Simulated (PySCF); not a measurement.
# HNO3 (SMILES O=NOO) at r2SCAN/6-311+G(d,p)

What is the energy change on altering one bond length of HNO3 at r2SCAN/6-311+G**? 

The calculation is run with PySCF 2.14.0.

1 further run of the same task is left out (set aside as unsound or not needed). Runs told in other sessions of the task aren't counted.

### Step 1. The structure to begin with

The species is HNO3 (5 atoms), meant as a singlet with charge 0. SMILES: `O=NOO`. The coordinates come from a GFN2-xTB relaxation. This is one conformer, not always the lowest.

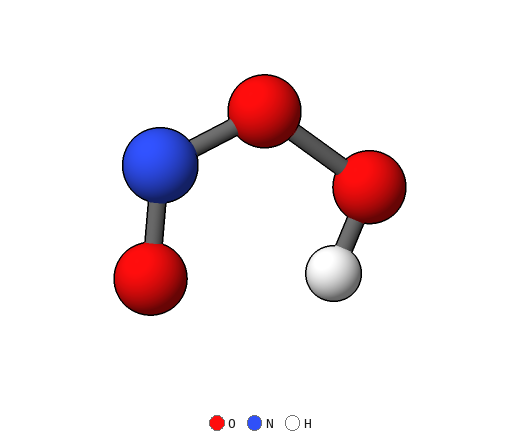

The structure, seen from a chosen angle (oxygen red, nitrogen blue, hydrogen white).

### Step 2. The energy at r2SCAN/6-311+G(d,p)

The input, job.py:

```python
from pyscf import gto, dft

system = gto.Mole()
system.atom = '''
O    0.065910  -0.913420   1.047340
N   -0.887330  -0.616080   0.379900
O   -0.768700   0.249290  -0.545570
O    0.510450   0.860430  -0.776300
H    1.079670   0.419780  -0.105350
'''
system.max_memory = 1860
system.basis = '6-311+g**'
system.charge = 0
system.verbose = 3
system.build()

mf = dft.RKS(system)
mf.xc = 'r2scan'
mf.grids.level = 5
mf.conv_tol = 1e-10
mf.kernel()
if not mf.converged:
    mf = mf.newton().run(mf.mo_coeff, mf.mo_occ)

e_tot = mf.e_tot
print(f'total energy: {e_tot:.8f} hartree')
```

Command:

```
$ OMP_NUM_THREADS=1 python job.py
```

Standard output:

```text
converged SCF energy = -280.796467393181
total energy: -280.79646739 hartree
```

It took 37 s on 1 thread of Arm Neoverse V2, shared host; peak memory 0.49 GiB.

### Step 3. The distorted shape

The input, start.xyz:

```xyz
5

O     -0.573623    -1.218970     1.162697
N     -1.526863    -0.921630     0.495257
O     -1.408233    -0.056260    -0.430213
O      0.510450     0.860430    -0.776300
H      1.079670     0.419780    -0.105350
```

The input, input.py:

```python
from pyscf import gto, dft

mol = gto.Mole()
mol.atom = 'start.xyz'
mol.max_memory = 1860
mol.verbose = 3
mol.basis = '6-311+g**'
mol.build()

mf = dft.RKS(mol, xc='r2scan')
mf.grids.level = 5
mf.conv_tol = 1e-10
mf.kernel()
if not mf.converged:
    mf = mf.newton().run(mf.mo_coeff, mf.mo_occ)

energy = mf.e_tot
print(f'total energy: {energy:.8f} hartree')
```

Command:

```
$ OMP_NUM_THREADS=1 python input.py
```

Standard output:

```text
converged SCF energy = -280.758367039942
total energy: -280.75836704 hartree
```

Run time: 51 s. Hardware: 1 thread of Arm Neoverse V2, shared host; peak memory 0.49 GiB.

### Step 4. Summary of results

Level: r2SCAN/6-311+G**.

| quantity | value |
| --- | --- |
| first shape: total energy | -280.79647 Eh |
| first shape: dipole moment | 0.89 D |
| first shape: HOMO energy | -7.72 eV |
| first shape: LUMO energy | -3.55 eV |
| first shape: HOMO–LUMO gap | 4.17 eV |
| distorted shape: total energy | -280.75837 Eh |
| distorted shape: dipole moment | 1.91 D |
| distorted shape: HOMO energy | -7.79 eV |
| distorted shape: LUMO energy | -6.74 eV |
| distorted shape: HOMO–LUMO gap | 1.05 eV |
| energy change with the O3–O4 bond stretched from 1.436 to 2.154 Å | 1.037 eV |

What this shows: One bond (distorted shape) is far stretched, which a spin-restricted single reference describes badly; a broken-symmetry solution may lie lower. With the O3–O4 bond stretched from 1.436 to 2.154 Å the energy rises by 1.04 eV (24 kcal/mol). The first shape isn't relaxed at this level, so the change isn't measured from a minimum. A restricted reference can't describe the breaking bond well at this length. Mulliken charges (first shape) run from -0.20 on N2 to +0.28 on O3; in a basis this large or diffuse they mean little.
